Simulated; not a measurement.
# States layer by layer in H/Ta(100)

The density of states of H/Ta(100), projected onto the atoms of each layer (RPBE, 5 × 5 k-points in the plane). Symbols along the top name the layers, the dashed line is the Fermi level. The brightest or darkest 1 % of values share one colour.

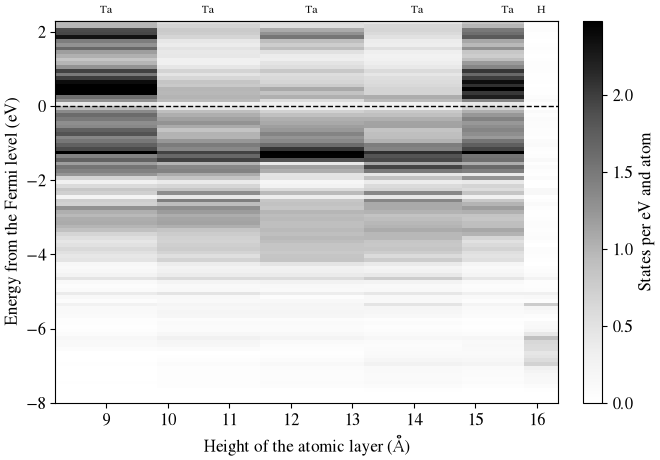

The filled H states in this window gather around −6.6 eV: 56 % of them lie within 0.75 eV of it. Within 1 eV of the Fermi level the Ta layer at 9.0 Å has the most states, 1.75 per eV and atom, and the H layer at 16.1 Å (one atom a cell, where full layers have four) the fewest, 0.05. There is one H atom to 43.8 Å² of surface. H sits on the upper face alone, in hollows; whether it would rather sit elsewhere isn't told here. The lower face is bare. Only some of the empty bands were computed, so the map stops below the last of them and may lack states near its top. Spin–orbit coupling is left out.

Measured cost: 2.6 min on 4 threads of Arm Neoverse V2, shared host (relaxation of atoms and DOS, RPBE, Ta20H, 21 atoms, k-mesh 5×5×1, cutoff 420 eV).
